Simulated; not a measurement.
**Molecular dynamics of CH9NO2Si2 (part 1 of 5)**

- system: CH9NO2Si2
- method: UKS PBE0-D4/STO-3G

It belongs to a series of runs on one base structure; here: dynamics from the start. Figures and captions count atoms from 1; the log counts them from 0 in places.

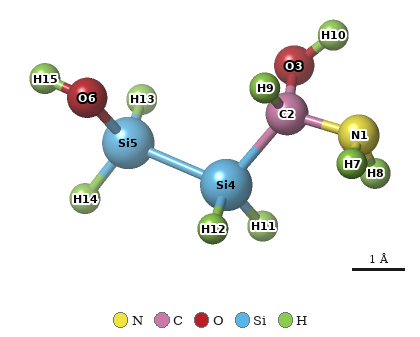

Fig. 1: The structure as given in the input (ball-and-stick view, seen at a tilt; atoms are numbered from 1 in the order of the input).

### The input
```yaml
crystal:
  periodic: [false, false, false]
  atoms:
    - { symbol: "N", position_ang: [1.289008, -1.426924, 1.862822] }
    - { symbol: C, position_ang: [0.786586, -0.296691, 0.985063] }
    - { symbol: O, position_ang: [1.908643, 0.194886, 0.198595] }
    - { symbol: Si, position_ang: [-0.622921, -0.704374, -0.237999] }
    - { symbol: Si, position_ang: [-1.047191, 0.995037, -1.647233] }
    - { symbol: O, position_ang: [-1.557881, 2.33449, -0.688642] }
    - { symbol: H, position_ang: [0.497606, -1.651374, 2.52496] }
    - { symbol: H, position_ang: [1.328815, -2.286859, 1.250621] }
    - { symbol: H, position_ang: [0.434896, 0.47873, 1.707539] }
    - { symbol: H, position_ang: [2.639187, 0.224015, 0.910784] }
    - { symbol: H, position_ang: [-0.237297, -1.890317, -0.96907] }
    - { symbol: H, position_ang: [-1.787746, -1.049459, 0.545312] }
    - { symbol: H, position_ang: [0.11937, 1.332632, -2.441132] }
    - { symbol: H, position_ang: [-2.081113, 0.62218, -2.597595] }
    - { symbol: H, position_ang: [-1.691863, 3.073228, -1.374824] }
magnetization:
  spin_polarized: true
basis:
  gaussian: { orbitals: STO-3G }
hamiltonian:
  xc: pbe0
  dispersion: d4
md:
  timestep: 0.5
  n_steps: 100
  ensemble: nvt_nose_hoover
  temperature: 3000.0
  initial_velocities: maxwell_boltzmann
  seed: 725462
  nose_hoover: { tau: 20.0, chain_length: 5 }
```

Hardware: 1 thread of Intel Xeon (Granite Rapids), 16 GiB of memory available, shared host.

Run as:
```bash
dft run input.yaml --threads 1 --pin off --max-ram 2048MiB --backend cpu --events-out ev --progress --plain --runs-dir out
```

### The program's output
```
Engine: dft, x86_64-unknown-linux-gnu
Functional definition: PBE0
  parameter a = 0.25
  parameter kappa = 0.804
  parameter beta = 0.06672455060314922
  exchange = (1 - a)*pbe_x(kappa = kappa, mu = beta*pi^2/3) + a*exact_x
  correlation = pbe_c(beta = beta)
669 factors; integrals over basis functions are off by at most 1.0e-5 eV
mean field evaluation 1: about -22234.2254 eV, gradient 2.2e1 eV
mean field evaluation 2: about -22234.3410 eV, gradient 2.3e1 eV
mean field evaluation 4: about -22237.4109 eV, gradient 5.7e-1 eV
mean field evaluation 8: about -22237.3914 eV, gradient 1.6e-2 eV
mean field -22237.39140020 eV, -817.2090609122 hartree, gradient 1.1e-5 eV, S^2 0.000000; 0 other end points of the search recorded, 0 dependent functions left out
the calculation of the forces begins
reference -22237.39142152 eV, -817.2090616956 hartree; 33, 33 occupied and 14, 14 virtual orbitals, 669 factors
md step     0: t =     0.00 fs  T =  3000.0 K  F+E_penalty+E_count = -22237.68275299 eV  E_kin = 5.041140 eV  conserved = -22232.64161303 eV  (25 SCF iters)
these checks for a lower state are left out or cut short: starts, cluster_reference, orbital_swaps, neighbouring_geometries, increment
669 factors; integrals over basis functions are off by at most 1.0e-5 eV
mean field evaluation 16: about -22237.2826 eV, gradient 1.6e-2 eV
mean field -22237.25694293 eV, -817.2041196987 hartree, gradient 1.8e-5 eV, S^2 0.000000; 0 other end points of the search recorded, 0 dependent functions left out
the calculation of the forces begins
reference -22237.25696416 eV, -817.2041204788 hartree; 33, 33 occupied and 14, 14 virtual orbitals, 669 factors
md step     1: t =     0.50 fs  T =  2921.6 K  F+E_penalty+E_count = -22237.54803909 eV  E_kin = 4.909401 eV  conserved = -22232.63865819 eV  (27 SCF iters, 3 dispersion substeps)
[... from here on the SCF iterations and repeated set-up lines of each step are left out, up to the last step ...]
md step     2: t =     1.00 fs  T =  2710.1 K  F+E_penalty+E_count = -22237.18625101 eV  E_kin = 4.553981 eV  conserved = -22232.63249360 eV  (27 SCF iters, 3 dispersion substeps)
md step     3: t =     1.50 fs  T =  2420.5 K  F+E_penalty+E_count = -22236.69163419 eV  E_kin = 4.067317 eV  conserved = -22232.62525670 eV  (27 SCF iters, 3 dispersion substeps)
md step     4: t =     2.00 fs  T =  2118.6 K  F+E_penalty+E_count = -22236.17642652 eV  E_kin = 3.560049 eV  conserved = -22232.61886698 eV  (28 SCF iters, 3 dispersion substeps)
md step     5: t =     2.50 fs  T =  1862.8 K  F+E_penalty+E_count = -22235.74007443 eV  E_kin = 3.130213 eV  conserved = -22232.61492973 eV  (28 SCF iters, 3 dispersion substeps)
md step     6: t =     3.00 fs  T =  1689.2 K  F+E_penalty+E_count = -22235.44404939 eV  E_kin = 2.838541 eV  conserved = -22232.61428963 eV  (28 SCF iters, 3 dispersion substeps)
md step     7: t =     3.50 fs  T =  1604.4 K  F+E_penalty+E_count = -22235.29884493 eV  E_kin = 2.695977 eV  conserved = -22232.61661283 eV  (28 SCF iters, 3 dispersion substeps)
md step     8: t =     4.00 fs  T =  1587.9 K  F+E_penalty+E_count = -22235.26870854 eV  E_kin = 2.668217 eV  conserved = -22232.62063065 eV  (28 SCF iters, 3 dispersion substeps)
md step     9: t =     4.50 fs  T =  1603.2 K  F+E_penalty+E_count = -22235.29065120 eV  E_kin = 2.693948 eV  conserved = -22232.62484674 eV  (30 SCF iters, 3 dispersion substeps)
md step    10: t =     5.00 fs  T =  1611.3 K  F+E_penalty+E_count = -22235.29781297 eV  E_kin = 2.707649 eV  conserved = -22232.62799229 eV  (30 SCF iters, 3 dispersion substeps)
md step    11: t =     5.50 fs  T =  1583.1 K  F+E_penalty+E_count = -22235.24017093 eV  E_kin = 2.660179 eV  conserved = -22232.62906045 eV  (30 SCF iters, 3 dispersion substeps)
md step    12: t =     6.00 fs  T =  1508.5 K  F+E_penalty+E_count = -22235.10075656 eV  E_kin = 2.534805 eV  conserved = -22232.62750827 eV  (30 SCF iters, 3 dispersion substeps)
md step    13: t =     6.50 fs  T =  1401.2 K  F+E_penalty+E_count = -22234.90345997 eV  E_kin = 2.354492 eV  conserved = -22232.62388452 eV  (30 SCF iters, 3 dispersion substeps)
md step    14: t =     7.00 fs  T =  1292.7 K  F+E_penalty+E_count = -22234.70347133 eV  E_kin = 2.172218 eV  conserved = -22232.62014112 eV  (30 SCF iters, 3 dispersion substeps)
md step    15: t =     7.50 fs  T =  1215.5 K  F+E_penalty+E_count = -22234.55760439 eV  E_kin = 2.042543 eV  conserved = -22232.61856260 eV  (29 SCF iters, 3 dispersion substeps)
md step    16: t =     8.00 fs  T =  1184.0 K  F+E_penalty+E_count = -22234.49043523 eV  E_kin = 1.989521 eV  conserved = -22232.62001242 eV  (30 SCF iters, 3 dispersion substeps)
md step    17: t =     8.50 fs  T =  1187.1 K  F+E_penalty+E_count = -22234.48165054 eV  E_kin = 1.994742 eV  conserved = -22232.62305868 eV  (27 SCF iters, 3 dispersion substeps)
md step    18: t =     9.00 fs  T =  1200.1 K  F+E_penalty+E_count = -22234.48670945 eV  E_kin = 2.016584 eV  conserved = -22232.62510342 eV  (30 SCF iters, 3 dispersion substeps)
md step    19: t =     9.50 fs  T =  1205.5 K  F+E_penalty+E_count = -22234.47458615 eV  E_kin = 2.025626 eV  conserved = -22232.62458272 eV  (30 SCF iters, 3 dispersion substeps)
md step    20: t =    10.00 fs  T =  1206.4 K  F+E_penalty+E_count = -22234.45119630 eV  E_kin = 2.027153 eV  conserved = -22232.62204167 eV  (31 SCF iters, 3 dispersion substeps)
md step    21: t =    10.50 fs  T =  1223.3 K  F+E_penalty+E_count = -22234.45270028 eV  E_kin = 2.055588 eV  conserved = -22232.61934424 eV  (30 SCF iters, 3 dispersion substeps)
md step    22: t =    11.00 fs  T =  1278.7 K  F+E_penalty+E_count = -22234.51824979 eV  E_kin = 2.148749 eV  conserved = -22232.61841135 eV  (30 SCF iters, 3 dispersion substeps)
md step    23: t =    11.50 fs  T =  1380.8 K  F+E_penalty+E_count = -22234.66130759 eV  E_kin = 2.320264 eV  conserved = -22232.62007709 eV  (30 SCF iters, 3 dispersion substeps)
md step    24: t =    12.00 fs  T =  1515.4 K  F+E_penalty+E_count = -22234.85649368 eV  E_kin = 2.546470 eV  conserved = -22232.62365122 eV  (30 SCF iters, 3 dispersion substeps)
md step    25: t =    12.50 fs  T =  1651.3 K  F+E_penalty+E_count = -22235.04895328 eV  E_kin = 2.774738 eV  conserved = -22232.62743398 eV  (30 SCF iters, 3 dispersion substeps)
md step    26: t =    13.00 fs  T =  1753.7 K  F+E_penalty+E_count = -22235.17914212 eV  E_kin = 2.946809 eV  conserved = -22232.62980344 eV  (30 SCF iters, 3 dispersion substeps)
md step    27: t =    13.50 fs  T =  1799.0 K  F+E_penalty+E_count = -22235.20765511 eV  E_kin = 3.022945 eV  conserved = -22232.62990852 eV  (30 SCF iters, 3 dispersion substeps)
md step    28: t =    14.00 fs  T =  1783.1 K  F+E_penalty+E_count = -22235.12930281 eV  E_kin = 2.996306 eV  conserved = -22232.62774197 eV  (30 SCF iters, 3 dispersion substeps)
md step    29: t =    14.50 fs  T =  1722.7 K  F+E_penalty+E_count = -22234.97431567 eV  E_kin = 2.894838 eV  conserved = -22232.62402193 eV  (30 SCF iters, 3 dispersion substeps)
md step    30: t =    15.00 fs  T =  1649.2 K  F+E_penalty+E_count = -22234.79777460 eV  E_kin = 2.771261 eV  conserved = -22232.62016287 eV  (28 SCF iters, 3 dispersion substeps)
md step    31: t =    15.50 fs  T =  1596.1 K  F+E_penalty+E_count = -22234.65799031 eV  E_kin = 2.682106 eV  conserved = -22232.61791569 eV  (29 SCF iters, 3 dispersion substeps)
md step    32: t =    16.00 fs  T =  1584.5 K  F+E_penalty+E_count = -22234.59025146 eV  E_kin = 2.662640 eV  conserved = -22232.61807719 eV  (28 SCF iters, 3 dispersion substeps)
md step    33: t =    16.50 fs  T =  1615.5 K  F+E_penalty+E_count = -22234.59421235 eV  E_kin = 2.714708 eV  conserved = -22232.61958155 eV  (28 SCF iters, 3 dispersion substeps)
md step    34: t =    17.00 fs  T =  1676.5 K  F+E_penalty+E_count = -22234.64642502 eV  E_kin = 2.817145 eV  conserved = -22232.62109938 eV  (28 SCF iters, 3 dispersion substeps)
md step    35: t =    17.50 fs  T =  1750.1 K  F+E_penalty+E_count = -22234.71745795 eV  E_kin = 2.940806 eV  conserved = -22232.62280402 eV  (28 SCF iters, 3 dispersion substeps)
md step    36: t =    18.00 fs  T =  1815.3 K  F+E_penalty+E_count = -22234.77222193 eV  E_kin = 3.050418 eV  conserved = -22232.62469712 eV  (26 SCF iters, 3 dispersion substeps)
md step    37: t =    18.50 fs  T =  1850.5 K  F+E_penalty+E_count = -22234.77356050 eV  E_kin = 3.109532 eV  conserved = -22232.62518940 eV  (27 SCF iters, 3 dispersion substeps)
md step    38: t =    19.00 fs  T =  1846.1 K  F+E_penalty+E_count = -22234.70567751 eV  E_kin = 3.102089 eV  conserved = -22232.62318473 eV  (27 SCF iters, 3 dispersion substeps)
md step    39: t =    19.50 fs  T =  1813.6 K  F+E_penalty+E_count = -22234.59040223 eV  E_kin = 3.047544 eV  conserved = -22232.61979294 eV  (27 SCF iters, 3 dispersion substeps)
md step    40: t =    20.00 fs  T =  1778.0 K  F+E_penalty+E_count = -22234.47241468 eV  E_kin = 2.987779 eV  conserved = -22232.61718436 eV  (28 SCF iters, 3 dispersion substeps)
md step    41: t =    20.50 fs  T =  1760.4 K  F+E_penalty+E_count = -22234.38811438 eV  E_kin = 2.958206 eV  conserved = -22232.61646193 eV  (28 SCF iters, 3 dispersion substeps)
md step    42: t =    21.00 fs  T =  1767.8 K  F+E_penalty+E_count = -22234.34820225 eV  E_kin = 2.970646 eV  conserved = -22232.61703443 eV  (28 SCF iters, 3 dispersion substeps)
md step    43: t =    21.50 fs  T =  1796.0 K  F+E_penalty+E_count = -22234.34402079 eV  E_kin = 3.018017 eV  conserved = -22232.61784952 eV  (27 SCF iters, 3 dispersion substeps)
md step    44: t =    22.00 fs  T =  1837.3 K  F+E_penalty+E_count = -22234.36191696 eV  E_kin = 3.087336 eV  conserved = -22232.61854207 eV  (27 SCF iters, 3 dispersion substeps)
md step    45: t =    22.50 fs  T =  1884.1 K  F+E_penalty+E_count = -22234.38940318 eV  E_kin = 3.166030 eV  conserved = -22232.61925292 eV  (27 SCF iters, 3 dispersion substeps)
md step    46: t =    23.00 fs  T =  1929.4 K  F+E_penalty+E_count = -22234.41443092 eV  E_kin = 3.242080 eV  conserved = -22232.61979955 eV  (26 SCF iters, 3 dispersion substeps)
md step    47: t =    23.50 fs  T =  1968.2 K  F+E_penalty+E_count = -22234.42853590 eV  E_kin = 3.307403 eV  conserved = -22232.61950974 eV  (26 SCF iters, 3 dispersion substeps)
md step    48: t =    24.00 fs  T =  2003.0 K  F+E_penalty+E_count = -22234.43572452 eV  E_kin = 3.365825 eV  conserved = -22232.61828149 eV  (27 SCF iters, 3 dispersion substeps)
md step    49: t =    24.50 fs  T =  2042.4 K  F+E_penalty+E_count = -22234.45238724 eV  E_kin = 3.432073 eV  conserved = -22232.61767621 eV  (27 SCF iters, 3 dispersion substeps)
md step    50: t =    25.00 fs  T =  2089.2 K  F+E_penalty+E_count = -22234.48490474 eV  E_kin = 3.510701 eV  conserved = -22232.61957507 eV  (27 SCF iters, 3 dispersion substeps)
md step    51: t =    25.50 fs  T =  2126.6 K  F+E_penalty+E_count = -22234.50453789 eV  E_kin = 3.573555 eV  conserved = -22232.62329459 eV  (27 SCF iters, 3 dispersion substeps)
md step    52: t =    26.00 fs  T =  2123.6 K  F+E_penalty+E_count = -22234.45690961 eV  E_kin = 3.568394 eV  conserved = -22232.62614197 eV  (27 SCF iters, 3 dispersion substeps)
md step    53: t =    26.50 fs  T =  2054.8 K  F+E_penalty+E_count = -22234.29905821 eV  E_kin = 3.452826 eV  conserved = -22232.62656019 eV  (27 SCF iters, 3 dispersion substeps)
md step    54: t =    27.00 fs  T =  1915.8 K  F+E_penalty+E_count = -22234.02413371 eV  E_kin = 3.219329 eV  conserved = -22232.62416974 eV  (27 SCF iters, 3 dispersion substeps)
md step    55: t =    27.50 fs  T =  1728.7 K  F+E_penalty+E_count = -22233.66945387 eV  E_kin = 2.904854 eV  conserved = -22232.61865986 eV  (27 SCF iters, 3 dispersion substeps)
md step    56: t =    28.00 fs  T =  1542.6 K  F+E_penalty+E_count = -22233.31904464 eV  E_kin = 2.592198 eV  conserved = -22232.61132057 eV  (26 SCF iters, 3 dispersion substeps)
md step    57: t =    28.50 fs  T =  1421.0 K  F+E_penalty+E_count = -22233.08205049 eV  E_kin = 2.387792 eV  conserved = -22232.60587954 eV  (27 SCF iters, 3 dispersion substeps)
md step    58: t =    29.00 fs  T =  1410.2 K  F+E_penalty+E_count = -22233.03800776 eV  E_kin = 2.369594 eV  conserved = -22232.60575942 eV  (27 SCF iters, 3 dispersion substeps)
md step    59: t =    29.50 fs  T =  1511.7 K  F+E_penalty+E_count = -22233.18719533 eV  E_kin = 2.540273 eV  conserved = -22232.61067471 eV  (27 SCF iters, 3 dispersion substeps)
md step    60: t =    30.00 fs  T =  1683.1 K  F+E_penalty+E_count = -22233.45281095 eV  E_kin = 2.828164 eV  conserved = -22232.61708667 eV  (27 SCF iters, 3 dispersion substeps)
md step    61: t =    30.50 fs  T =  1864.6 K  F+E_penalty+E_count = -22233.73090192 eV  E_kin = 3.133186 eV  conserved = -22232.62169617 eV  (28 SCF iters, 3 dispersion substeps)
md step    62: t =    31.00 fs  T =  2008.4 K  F+E_penalty+E_count = -22233.94052783 eV  E_kin = 3.374941 eV  conserved = -22232.62353575 eV  (27 SCF iters, 3 dispersion substeps)
md step    63: t =    31.50 fs  T =  2090.8 K  F+E_penalty+E_count = -22234.04296674 eV  E_kin = 3.513314 eV  conserved = -22232.62299432 eV  (27 SCF iters, 3 dispersion substeps)
md step    64: t =    32.00 fs  T =  2111.9 K  F+E_penalty+E_count = -22234.03992493 eV  E_kin = 3.548717 eV  conserved = -22232.62027393 eV  (27 SCF iters, 3 dispersion substeps)
md step    65: t =    32.50 fs  T =  2094.4 K  F+E_penalty+E_count = -22233.97071935 eV  E_kin = 3.519470 eV  conserved = -22232.61560322 eV  (27 SCF iters, 3 dispersion substeps)
md step    66: t =    33.00 fs  T =  2078.9 K  F+E_penalty+E_count = -22233.90531159 eV  E_kin = 3.493419 eV  conserved = -22232.61093358 eV  (27 SCF iters, 3 dispersion substeps)
md step    67: t =    33.50 fs  T =  2104.7 K  F+E_penalty+E_count = -22233.91249300 eV  E_kin = 3.536642 eV  conserved = -22232.60946357 eV  (28 SCF iters, 3 dispersion substeps)
md step    68: t =    34.00 fs  T =  2184.6 K  F+E_penalty+E_count = -22234.01378481 eV  E_kin = 3.671034 eV  conserved = -22232.61166925 eV  (28 SCF iters, 3 dispersion substeps)
md step    69: t =    34.50 fs  T =  2301.5 K  F+E_penalty+E_count = -22234.17624351 eV  E_kin = 3.867461 eV  conserved = -22232.61446554 eV  (29 SCF iters, 3 dispersion substeps)
md step    70: t =    35.00 fs  T =  2429.5 K  F+E_penalty+E_count = -22234.35411761 eV  E_kin = 4.082537 eV  conserved = -22232.61578281 eV  (29 SCF iters, 3 dispersion substeps)
md step    71: t =    35.50 fs  T =  2551.7 K  F+E_penalty+E_count = -22234.51993537 eV  E_kin = 4.287746 eV  conserved = -22232.61657126 eV  (29 SCF iters, 3 dispersion substeps)
md step    72: t =    36.00 fs  T =  2656.4 K  F+E_penalty+E_count = -22234.65581391 eV  E_kin = 4.463730 eV  conserved = -22232.61797127 eV  (28 SCF iters, 3 dispersion substeps)
md step    73: t =    36.50 fs  T =  2730.7 K  F+E_penalty+E_count = -22234.73946426 eV  E_kin = 4.588555 eV  conserved = -22232.61912235 eV  (29 SCF iters, 3 dispersion substeps)
md step    74: t =    37.00 fs  T =  2766.2 K  F+E_penalty+E_count = -22234.75575517 eV  E_kin = 4.648257 eV  conserved = -22232.61824097 eV  (29 SCF iters, 3 dispersion substeps)
md step    75: t =    37.50 fs  T =  2771.8 K  F+E_penalty+E_count = -22234.71999052 eV  E_kin = 4.657653 eV  conserved = -22232.61528702 eV  (25 SCF iters, 3 dispersion substeps)
md step    76: t =    38.00 fs  T =  2772.0 K  F+E_penalty+E_count = -22234.67632277 eV  E_kin = 4.658026 eV  conserved = -22232.61292238 eV  (29 SCF iters, 3 dispersion substeps)
md step    77: t =    38.50 fs  T =  2786.0 K  F+E_penalty+E_count = -22234.65952934 eV  E_kin = 4.681562 eV  conserved = -22232.61386883 eV  (29 SCF iters, 3 dispersion substeps)
md step    78: t =    39.00 fs  T =  2806.8 K  F+E_penalty+E_count = -22234.65700012 eV  E_kin = 4.716428 eV  conserved = -22232.61753925 eV  (30 SCF iters, 3 dispersion substeps)
md step    79: t =    39.50 fs  T =  2804.3 K  F+E_penalty+E_count = -22234.61564129 eV  E_kin = 4.712372 eV  conserved = -22232.62099291 eV  (29 SCF iters, 3 dispersion substeps)
md step    80: t =    40.00 fs  T =  2748.3 K  F+E_penalty+E_count = -22234.48265267 eV  E_kin = 4.618120 eV  conserved = -22232.62221561 eV  (30 SCF iters, 3 dispersion substeps)
md step    81: t =    40.50 fs  T =  2626.1 K  F+E_penalty+E_count = -22234.23724165 eV  E_kin = 4.412846 eV  conserved = -22232.62054576 eV  (30 SCF iters, 3 dispersion substeps)
md step    82: t =    41.00 fs  T =  2451.7 K  F+E_penalty+E_count = -22233.90314261 eV  E_kin = 4.119867 eV  conserved = -22232.61581898 eV  (30 SCF iters, 3 dispersion substeps)
md step    83: t =    41.50 fs  T =  2265.8 K  F+E_penalty+E_count = -22233.55011506 eV  E_kin = 3.807419 eV  conserved = -22232.60939662 eV  (31 SCF iters, 3 dispersion substeps)
md step    84: t =    42.00 fs  T =  2121.6 K  F+E_penalty+E_count = -22233.27113466 eV  E_kin = 3.565084 eV  conserved = -22232.60512917 eV  (31 SCF iters, 3 dispersion substeps)
md step    85: t =    42.50 fs  T =  2053.4 K  F+E_penalty+E_count = -22233.12620921 eV  E_kin = 3.450565 eV  conserved = -22232.60633124 eV  (31 SCF iters, 3 dispersion substeps)
md step    86: t =    43.00 fs  T =  2051.1 K  F+E_penalty+E_count = -22233.09564876 eV  E_kin = 3.446706 eV  conserved = -22232.61159155 eV  (31 SCF iters, 3 dispersion substeps)
md step    87: t =    43.50 fs  T =  2069.9 K  F+E_penalty+E_count = -22233.09877027 eV  E_kin = 3.478292 eV  conserved = -22232.61611503 eV  (31 SCF iters, 3 dispersion substeps)
md step    88: t =    44.00 fs  T =  2067.2 K  F+E_penalty+E_count = -22233.06095496 eV  E_kin = 3.473627 eV  conserved = -22232.61695932 eV  (31 SCF iters, 3 dispersion substeps)
md step    89: t =    44.50 fs  T =  2028.2 K  F+E_penalty+E_count = -22232.95888849 eV  E_kin = 3.408140 eV  conserved = -22232.61489819 eV  (31 SCF iters, 3 dispersion substeps)
md step    90: t =    45.00 fs  T =  1964.0 K  F+E_penalty+E_count = -22232.81395405 eV  E_kin = 3.300344 eV  conserved = -22232.61229790 eV  (31 SCF iters, 3 dispersion substeps)
md step    91: t =    45.50 fs  T =  1893.5 K  F+E_penalty+E_count = -22232.65960690 eV  E_kin = 3.181807 eV  conserved = -22232.61079144 eV  (30 SCF iters, 3 dispersion substeps)
md step    92: t =    46.00 fs  T =  1829.3 K  F+E_penalty+E_count = -22232.51724270 eV  E_kin = 3.073964 eV  conserved = -22232.61034898 eV  (29 SCF iters, 3 dispersion substeps)
md step    93: t =    46.50 fs  T =  1777.3 K  F+E_penalty+E_count = -22232.39528926 eV  E_kin = 2.986581 eV  conserved = -22232.60979547 eV  (32 SCF iters, 3 dispersion substeps)
md step    94: t =    47.00 fs  T =  1745.2 K  F+E_penalty+E_count = -22232.30525065 eV  E_kin = 2.932593 eV  conserved = -22232.60798793 eV  (31 SCF iters, 3 dispersion substeps)
md step    95: t =    47.50 fs  T =  1750.8 K  F+E_penalty+E_count = -22232.27695926 eV  E_kin = 2.942059 eV  conserved = -22232.60523740 eV  (30 SCF iters, 3 dispersion substeps)
md step    96: t =    48.00 fs  T =  1818.3 K  F+E_penalty+E_count = -22232.35229013 eV  E_kin = 3.055449 eV  conserved = -22232.60391943 eV  (29 SCF iters, 3 dispersion substeps)
md step    97: t =    48.50 fs  T =  1958.5 K  F+E_penalty+E_count = -22232.55059353 eV  E_kin = 3.291035 eV  conserved = -22232.60644506 eV  (30 SCF iters, 3 dispersion substeps)
md step    98: t =    49.00 fs  T =  2151.3 K  F+E_penalty+E_count = -22232.83578553 eV  E_kin = 3.614945 eV  conserved = -22232.61181352 eV  (30 SCF iters, 3 dispersion substeps)
md step    99: t =    49.50 fs  T =  2353.4 K  F+E_penalty+E_count = -22233.13083618 eV  E_kin = 3.954688 eV  conserved = -22232.61594635 eV  (30 SCF iters, 3 dispersion substeps)
these checks for a lower state are left out or cut short: starts, cluster_reference, orbital_swaps, neighbouring_geometries, increment
675 factors; integrals over basis functions are off by at most 1.8e-5 eV
mean field -22233.08762959 eV, -817.0509002593 hartree, gradient 1.3e-5 eV, S^2 0.000000; 0 other end points of the search recorded, 0 dependent functions left out
the calculation of the forces begins
reference -22233.08765029 eV, -817.0509010200 hartree; 33, 33 occupied and 14, 14 virtual orbitals, 675 factors
675 factors; integrals over basis functions are off by at most 1.8e-5 eV
mean field evaluation 800: about -22233.0873 eV, gradient 1.7e-1 eV
mean field -22233.08762959 eV, -817.0509002593 hartree, gradient 1.3e-5 eV, S^2 0.000000; 1 other end points of the search recorded, 0 dependent functions left out
the calculation of the forces begins
reference -22233.08765029 eV, -817.0509010200 hartree; 33, 33 occupied and 14, 14 virtual orbitals, 675 factors
md step   100: t =    50.00 fs  T =  2530.2 K  F+E_penalty+E_count = -22233.37474757 eV  E_kin = 4.251716 eV  conserved = -22232.61592431 eV  (28 SCF iters, 3 dispersion substeps)
```

Timing: the PBE0-D4/STO-3G dynamics run behind this (15 atoms in its input) took 5.3 min on one thread of Intel Xeon 6975P-C (Granite Rapids). The machine was shared, and the program was a development build.
